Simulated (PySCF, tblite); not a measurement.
**C5H9BrGeO: geometry, infrared bands and NMR shifts**

Wanted: the infrared bands and NMR shifts of C5H9BrGeO (`[GeH3][O]C1=CC[C@H](Br)C1`), by calculation.

The runs use tblite 0.8.0 and PySCF 2.14.0, with density-fitted response routines of our own; the level of theory stands in each step. All values are computed, except where a source is named. Atoms count from 0, in the outputs and in this text.

### 1 The starting structure

17 atoms, charge 0, multiplicity 1; geometry from: force field or distance geometry start.

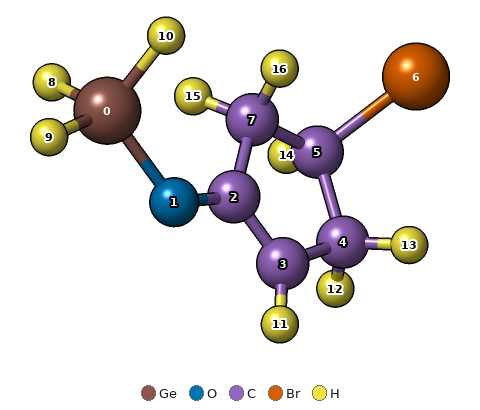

The starting geometry (germanium brown, oxygen blue, carbon purple, bromine orange, hydrogen yellow), atoms numbered.

### 2 Relaxing the molecule with GFN2-xTB

What the job is given:

```
{"job": {"kind": "relax", "xc": "GFN2-xTB", "basis": "xTB"}, "charge": 0, "multiplicity": 1}
Ge     2.951900    -0.503500    -0.066700
O      1.571300     0.227000    -1.028500
C      0.263500     0.217100    -0.564300
C     -0.722500     0.772900    -1.270900
C     -2.029700     0.663700    -0.560900
C     -1.742600    -0.201000     0.663100
Br    -2.436100     0.608500     2.289200
C     -0.206400    -0.355900     0.724600
H      2.681100    -2.014600     0.156200
H      4.265400    -0.319500    -0.842300
H      3.044300     0.209500     1.305400
H     -0.580900     1.254400    -2.213800
H     -2.783600     0.181700    -1.219200
H     -2.369300     1.683000    -0.291800
H     -2.214300    -1.190200     0.539700
H      0.067200    -1.431900     0.802000
H      0.233700     0.210600     1.568200
```

Run with:

```sh
OMP_NUM_THREADS=1 python probes_run.py task.json out
```

The driver reads the jobs from task.json and runs them one after another.

The program printed:

```text
step      E/eV     max force
  0    -690.39971    1.622
  1    -690.48097    0.883
  2    -690.52738    0.772
  3    -690.57666    0.535
  4    -690.59202    0.338
  5    -690.59829    0.309
  6    -690.60609    0.267
  7    -690.61355    0.263
  8    -690.62122    0.273
  9    -690.62737    0.202
 10    -690.63133    0.164
 11    -690.63356    0.108
 12    -690.63510    0.113
 13    -690.63648    0.130
 14    -690.63751    0.118
 15    -690.63807    0.056
 16    -690.63839    0.046
 17    -690.63868    0.053
 18    -690.63894    0.058
 19    -690.63913    0.035
 20    -690.63930    0.035
 21    -690.63948    0.050
 22    -690.63970    0.067
 23    -690.63992    0.054
 24    -690.64013    0.039
 25    -690.64040    0.049
 26    -690.64083    0.072
 27    -690.64147    0.099
 28    -690.64218    0.084
 29    -690.64269    0.044
 30    -690.64296    0.032
 31    -690.64313    0.036
 32    -690.64328    0.032
 33    -690.64343    0.037
 34    -690.64358    0.032
 35    -690.64371    0.030
 36    -690.64380    0.023
 37    -690.64387    0.021
 38    -690.64395    0.022
 39    -690.64404    0.033
 40    -690.64415    0.036
 41    -690.64425    0.023
 42    -690.64432    0.017
 43    -690.64436    0.017
 44    -690.64441    0.024
 45    -690.64447    0.023
 46    -690.64455    0.024
 47    -690.64466    0.032
 48    -690.64479    0.033
 49    -690.64497    0.039
 50    -690.64521    0.047
 51    -690.64554    0.048
 52    -690.64605    0.072
 53    -690.64682    0.087
 54    -690.64795    0.103
 55    -690.64940    0.117
 56    -690.65095    0.096
 57    -690.65231    0.107
 58    -690.65306    0.086
 59    -690.65272    0.107
 60    -690.65396    0.047
 61    -690.65413    0.031
 62    -690.65428    0.021
 63    -690.65434    0.024
 64    -690.65443    0.028
 65    -690.65451    0.023
 66    -690.65458    0.022
 67    -690.65464    0.021
 68    -690.65469    0.021
 69    -690.65474    0.020
 70    -690.65478    0.015
 71    -690.65481    0.014
 72    -690.65485    0.014
 73    -690.65491    0.022
 74    -690.65499    0.026
 75    -690.65509    0.026
 76    -690.65515    0.018
 77    -690.65520    0.015
 78    -690.65524    0.016
 79    -690.65528    0.020
 80    -690.65533    0.017
 81    -690.65536    0.016
 82    -690.65539    0.013
 83    -690.65542    0.015
 84    -690.65547    0.021
 85    -690.65553    0.022
 86    -690.65559    0.020
 87    -690.65567    0.024
 88    -690.65579    0.035
 89    -690.65597    0.044
 90    -690.65617    0.038
 91    -690.65633    0.026
 92    -690.65641    0.019
 93    -690.65645    0.017
 94    -690.65650    0.016
 95    -690.65653    0.013
 96    -690.65656    0.013
 97    -690.65658    0.010
 98    -690.65661    0.012
 99    -690.65664    0.011
100    -690.65665    0.008
```

Step by step: (not every step is listed)

```tsv
step	energy from step 0 (eV)	largest force (eV/Å)
0	0.0000	1.6215
1	-0.0813	0.8832
2	-0.1277	0.7724
3	-0.1769	0.5353
4	-0.1923	0.3381
5	-0.1986	0.3092
6	-0.2064	0.2669
7	-0.2138	0.2631
8	-0.2215	0.2733
16	-0.2387	0.0459
24	-0.2404	0.0385
32	-0.2436	0.0315
40	-0.2444	0.0361
48	-0.2451	0.0330
56	-0.2512	0.0956
64	-0.2547	0.0279
72	-0.2551	0.0141
80	-0.2556	0.0171
88	-0.2561	0.0354
95	-0.2568	0.0128
96	-0.2568	0.0128
97	-0.2569	0.0104
98	-0.2569	0.0124
99	-0.2569	0.0115
100	-0.2569	0.0075
```

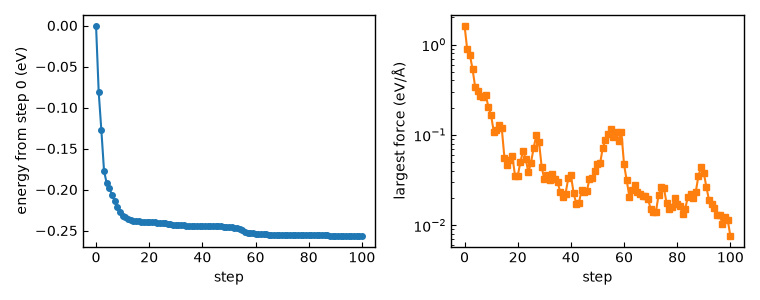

Energy and largest force along the relaxation.

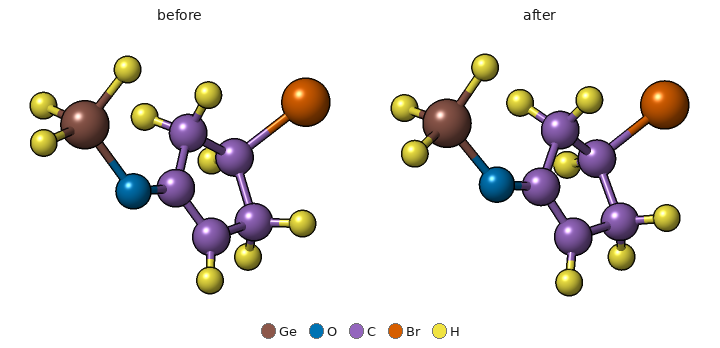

The geometry before (left) and after (right).

Close pairs (by a distance rule), those that changed most:

```tsv
bond	before (Å)	after (Å)	change (Å)
Ge0–O1	1.834	1.762	-0.073
Ge0–H9	1.536	1.486	-0.051
Ge0–H10	1.549	1.502	-0.047
Ge0–H8	1.551	1.504	-0.047
O1–C2	1.388	1.347	-0.041
C2–C7	1.487	1.509	+0.023
C4–H12	1.111	1.091	-0.020
C7–H15	1.113	1.094	-0.018
```

The end geometry stands in the next job.

### 3 Vibrational analysis with GFN2-xTB

What the job is given:

```
{"job": {"kind": "ir", "xc": "GFN2-xTB", "basis": "xTB"}, "charge": 0, "multiplicity": 1}
Ge     2.945502    -0.604430    -0.060380
O      1.590294     0.136396    -0.907461
C      0.295365     0.228436    -0.548753
C     -0.687375     0.714819    -1.299391
C     -1.996072     0.709929    -0.562022
C     -1.709645    -0.237538     0.608556
Br    -2.701172     0.240912     2.226336
C     -0.197227    -0.192460     0.814396
H      2.704964    -2.083026     0.073019
H      4.031685    -0.263684    -1.014899
H      3.093734     0.027686     1.293715
H     -0.590367     1.103470    -2.295384
H     -2.828615     0.364486    -1.176880
H     -2.238389     1.716898    -0.207268
H     -2.033173    -1.251606     0.367471
H      0.220378    -1.156404     1.121499
H      0.093115     0.558147     1.557535
```

The program printed:

```text
mode    cm-1     km/mol
  1      37.9      0.94
  2      62.5      4.65
  3      71.6      0.93
  4     122.8      1.27
  5     206.5      1.29
  6     248.7      2.55
  7     256.9      4.74
  8     326.3     28.58
  9     447.4      1.20
 10     472.4     24.10
 11     485.9      9.41
 12     564.0     84.86
 13     620.3    111.24
 14     666.5    162.46
 15     724.8     15.81
 16     757.4    233.48
 17     772.6     28.29
 18     792.9    155.05
 19     819.6    158.14
 20     914.3     10.50
 21     925.6     26.37
 22     946.4      5.02
 23    1002.9      4.74
 24    1024.7      5.80
 25    1100.0      6.05
 26    1113.9      4.69
 27    1154.2      4.41
 28    1207.1    123.96
 29    1223.4     30.00
 30    1237.2     14.11
 31    1284.4     22.17
 32    1289.9     31.63
 33    1293.5    229.35
 34    1452.7      2.50
 35    1477.5      0.84
 36    1712.5    135.12
 37    1934.7    116.66
 38    1996.0    474.04
 39    2118.0    361.86
 40    2922.7     16.33
 41    2933.8     17.31
 42    2941.9     23.96
 43    2963.3     23.87
 44    2985.5     30.60
 45    3152.3     20.26
```

Which atoms move in the most intense modes:

```tsv
cm⁻¹	km/mol	atoms
666	162.5	O1 35 %, C5 13 %, C2 12 %
757	233.5	H9 39 %, H10 29 %, H8 22 %
793	155.1	H9 57 %, H10 22 %, H8 19 %
820	158.1	H8 51 %, H10 43 %
1294	229.3	C2 44 %, C7 20 %
1712	135.1	C2 54 %, C3 41 %
1996	474.0	H10 62 %, H8 36 %
2118	361.9	H9 93 %
```

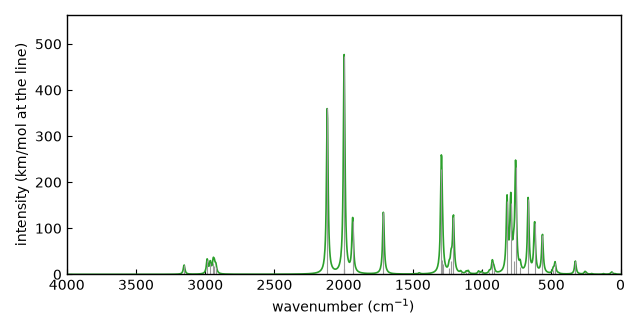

The infrared spectrum from these modes, unscaled. Lines are broadened to a width of 14 cm⁻¹ (Lorentzian).

### 4 Shielding tensors: PBE0/pcSseg-1

Settings changed since step 3:

```diff
@@ -1,2 +1,2 @@
-{"job": {"kind": "ir", "xc": "GFN2-xTB", "basis": "xTB"}, "charge": 0, "multiplicity": 1}
+{"job": {"kind": "nmr", "xc": "PBE0", "basis": "pcSseg-1"}, "charge": 0, "multiplicity": 1}
 Ge     2.945502    -0.604430    -0.060380
```

With the program's defaults for keys left out, this is: GIAO PBE0/pcSseg-1 NMR shielding, non-relativistic, gas phase.

The program printed:

```text
coarse grid: 68080 points
cycle   1  E = -4920.7815072827  dE = -7.046e-01  |g| = 1.263e+00  |ddm| = 4.015e+00
cycle   2  E = -4920.6312311745  dE =  1.503e-01  |g| = 1.419e+00  |ddm| = 1.599e+00
cycle   3  E = -4920.8931996877  dE = -2.620e-01  |g| = 3.502e-01  |ddm| = 1.263e+00
cycle   4  E = -4920.9123804304  dE = -1.918e-02  |g| = 1.146e-01  |ddm| = 3.053e-01
cycle   5  E = -4920.9143346247  dE = -1.954e-03  |g| = 3.228e-02  |ddm| = 1.119e-01
cycle   6  E = -4920.9145657647  dE = -2.311e-04  |g| = 1.090e-02  |ddm| = 3.693e-02
cycle   7  E = -4920.9145901922  dE = -2.443e-05  |g| = 1.528e-03  |ddm| = 9.158e-03
cycle   8  E = -4920.9145905137  dE = -3.215e-07  |g| = 6.364e-04  |ddm| = 1.974e-03
final grid: 141712 points
cycle   9  E = -4920.9146486393  dE =  4.038e-08  |g| = 9.055e-04  |ddm| = 2.776e-03
cycle  10  E = -4920.9146483672  dE =  2.721e-07  |g| = 1.383e-03  |ddm| = 2.365e-03
cycle  11  E = -4920.9146488437  dE = -4.765e-07  |g| = 1.360e-04  |ddm| = 1.424e-03
cycle  12  E = -4920.9146488477  dE = -4.016e-09  |g| = 1.958e-05  |ddm| = 1.246e-04
cycle  13  E = -4920.9146488478  dE = -9.368e-11  |g| = 6.806e-06  |ddm| = 2.358e-05
converged SCF energy = -4920.9146488478

GIAO shielding tensors (ppm)
atom      isotropic    diamagn.    paramagn.     s11        s22        s33       span
  0 Ge    1415.306    2755.883   -1340.577   1310.177   1318.945   1616.795    306.618
  1 O      245.911     403.823    -157.912    123.851    283.283    330.599    206.748
  2 C       25.458     253.936    -228.478    -70.392     65.713     81.052    151.443
  3 C       80.853     254.273    -173.420     -6.491    109.058    139.991    146.481
  4 C      140.192     247.609    -107.418    109.174    140.062    171.339     62.165
  5 C      129.709     244.497    -114.787     93.623    133.659    161.846     68.224
  6 Br    2154.068    3121.324    -967.256   1711.591   1755.801   2994.812   1283.221
  7 C      139.120     249.989    -110.868    109.139    137.660    170.562     61.423
  8 H       26.559      28.565      -2.006     19.842     22.979     36.855     17.013
  9 H       26.937      28.167      -1.230     19.671     22.547     38.594     18.923
 10 H       26.585      28.467      -1.882     19.666     23.465     36.623     16.957
 11 H       26.972      32.148      -5.176     24.144     26.105     30.666      6.521
 12 H       28.726      29.144      -0.418     24.503     27.165     34.510     10.007
 13 H       28.717      29.379      -0.662     24.081     29.544     32.526      8.445
 14 H       27.247      29.513      -2.266     22.468     26.814     32.458      9.991
 15 H       29.066      31.975      -2.909     24.038     28.910     34.250     10.212
 16 H       28.721      30.612      -1.891     23.493     30.663     32.007      8.514
```

Wall time 1.9 min (1 thread of Arm Neoverse N1, shared host); peak memory 1 GiB.

Shifts follow as δ = σ(reference) − σ, with reference shieldings (ppm) from runs at the same level and on the same kind of geometry: 1H TMS 31.72, 13C TMS 186.9, 17O H2O 336.1, 73Ge GeMe4 1331, 79Br HBr 2622. The references are single molecules in the gas phase, so shifts against H2O, NH3, PH3, H3PO4 or CFCl3 are not on the usual liquid scales and can be off by tens of ppm. Atoms listed in one row are averaged.

```tsv
atoms	environment	σ (ppm)	δ (ppm)
C2	alkene carbon bearing oxygen	25.5	161.5
C3	β carbon of an enol-ether or enamine type C=C	80.9	106.1
C5	sp3 CH bonded to Br	129.7	57.2
C7	allylic sp3 CH2	139.1	47.8
C4	allylic sp3 CH2	140.2	46.7
H8, H9, H10	hydrogen on a germanium bonded to O	26.69	5.02
H11	hydrogen on a β carbon of an enol-ether or enamine type C=C	26.97	4.75
H14	hydrogen on an sp3 CH bonded to Br	27.25	4.47
H13	hydrogen on an allylic sp3 CH2	28.72	3.00
H16	hydrogen on an allylic sp3 CH2	28.72	3.00
H12	hydrogen on an allylic sp3 CH2	28.73	2.99
H15	hydrogen on an allylic sp3 CH2	29.07	2.65
Ge0	germanium bonded to O, 3 H	1415	-84
O1	oxygen bonded to C, Ge	245.9	90.2
Br6	bromine bonded to C	2154	468
```

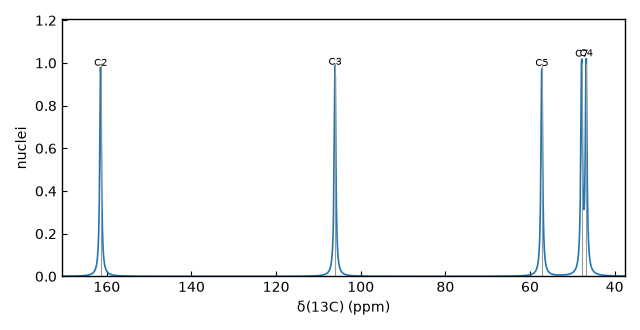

13C lines at the computed shifts, without couplings. Lines are broadened to a width of 0.46 ppm (Lorentzian).

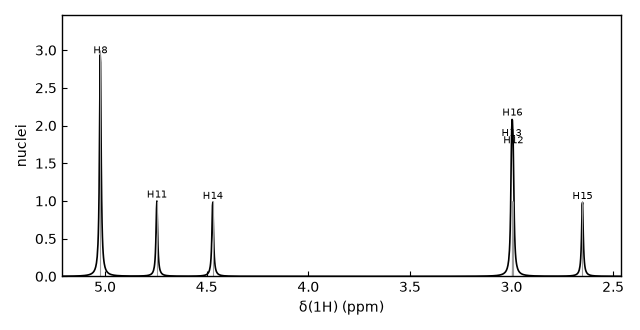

1H lines at the computed shifts, without couplings. Lines are broadened to a width of 0.01 ppm (Lorentzian).

The run also stored atomic charges by several schemes (e):

```tsv
atoms	Mulliken	IAO	Hirshfeld	ESP fit
Ge0	0.51	0.74	0.41	0.45
O1	-0.70	-0.55	-0.21	-0.46
C2	0.20	0.20	0.06	0.39
C3	-0.19	-0.24	-0.09	-0.44
C4	-0.06	-0.26	-0.08	0.11
C5	-0.29	-0.12	0.01	-0.53
Br6	-0.14	-0.09	-0.07	-0.10
C7	-0.13	-0.29	-0.09	0.04
```

Hirshfeld charges:

Ge0 0.41; O1 -0.21; C2 0.06; C3 -0.09; C4 -0.08; C5 0.01; Br6 -0.07; C7 -0.09; H8 -0.06; H9 -0.05; H10 -0.06; H11 0.05; H12 0.04; H13 0.03; H14 0.04; H15 0.04; H16 0.04

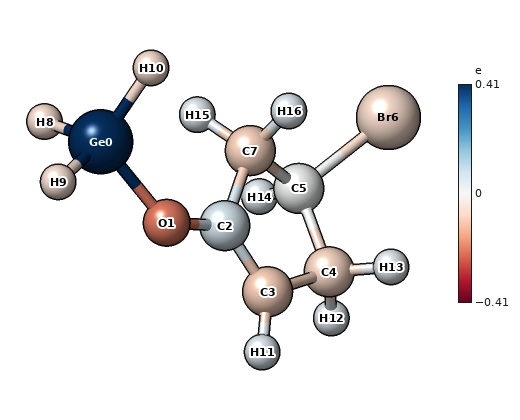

Hirshfeld charges, as colours on the atoms.

Mayer bond orders: Ge0–O1 0.76, O1–C2 0.97, C2–C3 1.80, C3–C4 1.03, C4–C5 0.96, C5–Br6 1.00, C5–C7 0.96, C7–C2 1.02.

Ring of atoms C2, C3, C4, C5, C7: NICS(0) -4.5, NICS(1) -3.1, NICS(1)zz 0.0 ppm (means of both faces; NICS(1) differs between them: -4.4 and -1.9).

The fields below are evaluated on a grid from the run's orbitals.

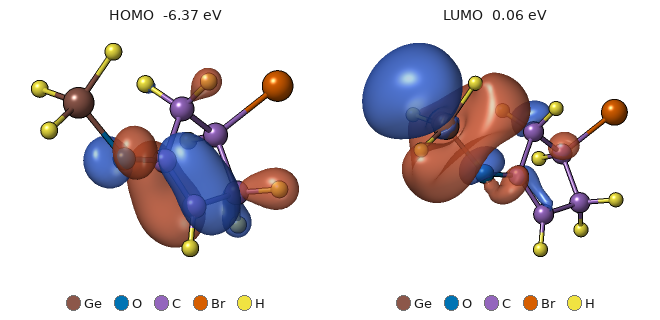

PBE0/pcSseg-1 orbitals near the gap, drawn at the value that encloses 70 % of each; the two colours are the two signs.

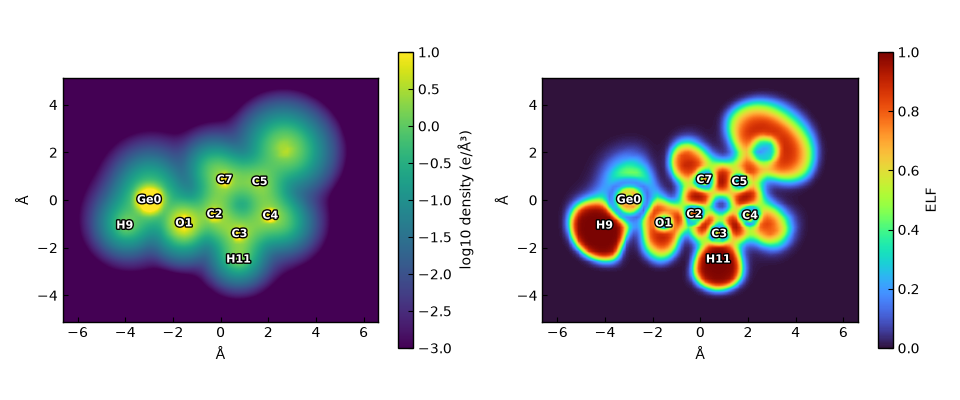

Density (left) and ELF (right) in a plane through or near 9 of the atoms.

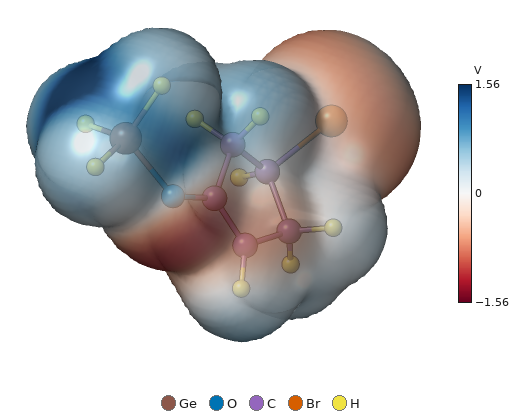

The potential that a unit positive charge feels on the 0.002 e/bohr³ surface, from -1.03 V near O1 to 1.56 V near H10.

### 5 What came out

| quantity | value |
| --- | --- |
| strongest single infrared mode (GFN2-xTB) | 1996 cm⁻¹, 474 km/mol |
| zero-point energy (GFN2-xTB) | 75.4 kcal/mol |
| 13C shifts against TMS (PBE0/pcSseg-1) | 161.5, 106.1, 57.2, 47.8, 46.7 ppm |
| 1H shifts against TMS (PBE0/pcSseg-1, means over atoms taken as alike) | 5.02, 4.75, 4.47, 3.00, 3.00, 2.99, 2.65 ppm |
| 73Ge shifts against GeMe4 (PBE0/pcSseg-1) | -84 ppm |
| 17O shifts against H2O (PBE0/pcSseg-1) | 90.2 ppm |
| 79Br shifts against HBr (PBE0/pcSseg-1) | 468 ppm |
| surface potential, least and greatest | -1.03 V and 1.56 V |

**Reading.** The optimisation took 100 steps and gained 0.257 eV; among the close pairs (by a distance rule), Ge0–O1 changed most, from 1.834 to 1.762 Å. All 45 modes are real, so the xTB geometry is a minimum. The strongest single mode, at 1996 cm⁻¹, moves mainly H10 and H8. GFN2-xTB is a fitted tight-binding method: band positions and strengths are rough. Its intensities can rank the bands wrongly. C5 stands next to heavy halogen, whose spin-orbit shielding this run leaves out, so the computed shift lies too far downfield, most of all for carbon beside Br or I. C2 (alkene carbon bearing oxygen) lies farthest downfield among carbon, at 161.5 ppm; an sp2 carbon further deshielded by the attached heteroatom. At PBE0/pcSseg-1: The widest tensor belongs to Br6: span 1283 ppm, with a paramagnetic part of -967 ppm. Spin-orbit coupling is left out, which matters for shieldings and couplings at and beside the heavy atoms.
